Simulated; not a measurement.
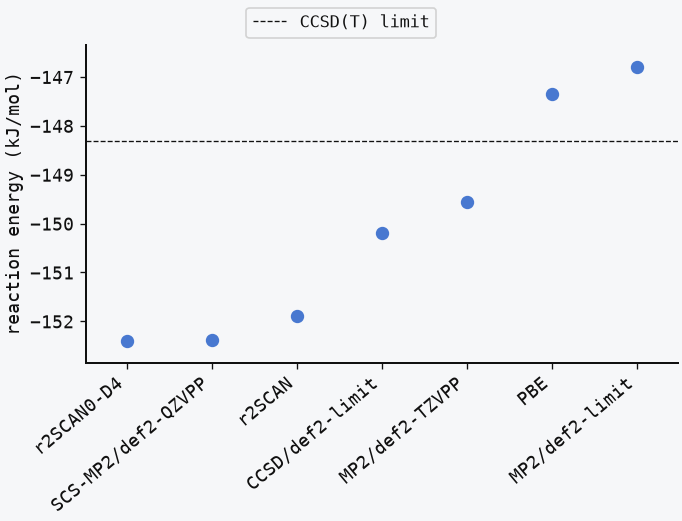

Electronic reaction energy of C₃H₉B (BC(C)C) + AlH₃O₂ ([OH][AlH][OH]) → AlBH₄O₂ (B[O][AlH][OH]) + C₃H₈ (CCC) (SMILES in brackets) at several levels (functionals in def2-TZVPP unless a basis is named), isolated molecules at PBE0-D4 triple-zeta geometries, minima by their frequencies, no zero-point or thermal terms. The line is frozen-core CCSD(T) at the basis limit (MP2 extrapolated from triple and quadruple zeta, plus CCSD(T) less MP2 in a smaller set). No dispersion term is added to r2SCAN and PBE. The distance of SCS-MP2/def2-QZVPP and MP2/def2-TZVPP to the limit includes basis error.

Which level comes closest to the line (CCSD(T) limit), and which misses most?

Answer. Closest PBE (−147.4 kJ/mol), against −148.3 kJ/mol; farthest r2SCAN0-D4 (−152.4 kJ/mol).

Give the values.

Answer.
| level | kJ/mol | less CCSD(T) limit |
| --- | --- | --- |
| r2SCAN0-D4 | −152.4 | −4.1 |
| SCS-MP2/def2-QZVPP | −152.4 | −4.1 |
| r2SCAN | −151.9 | −3.6 |
| CCSD/def2-limit | −150.2 | −1.9 |
| MP2/def2-TZVPP | −149.6 | −1.2 |
| PBE | −147.4 | 1.0 |
| MP2/def2-limit | −146.8 | 1.5 |
| CCSD(T) limit | −148.3 | 0.0 |

Note: one conformer of each flexible molecule.
